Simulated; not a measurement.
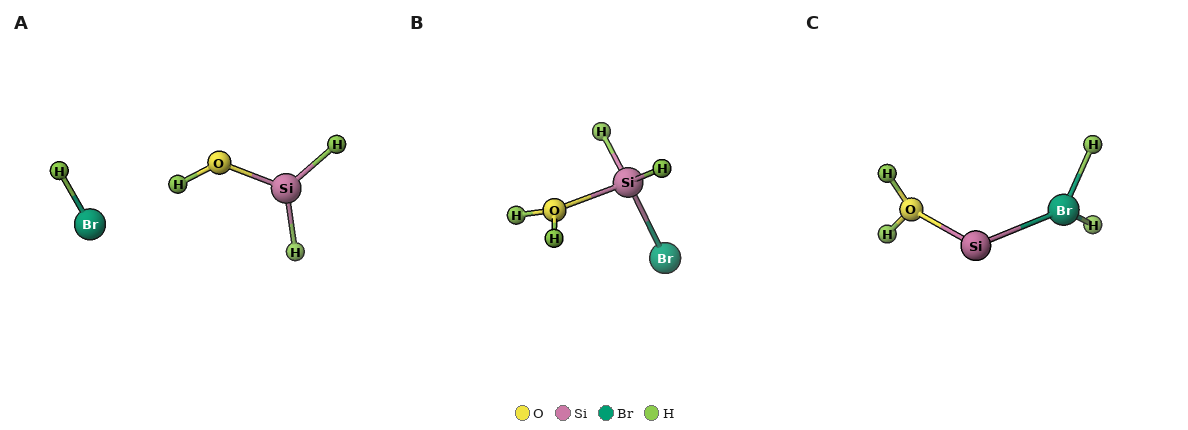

3 stationary structures of one formula. The species has charge +1 and is a spin singlet. Geometries: PBE-D4/def2-SVP. Electronic energies: PBE-D4/def2-SVP, without zero-point energy. No frequency run is at hand to confirm each as a minimum. Each is one conformer, not always the lowest.

### Which is lowest in energy, and by how much?

B is lowest (Cs); A lies 141.9 kJ/mol above it, C lies 548.4 kJ/mol above it (Cs).

Cost: 3 timed runs behind this (inputs of 7 atoms) took 12 to 41 s of wall time each, on 2 threads of Arm Neoverse V1. The hosts were shared with other jobs. The program was a development build.
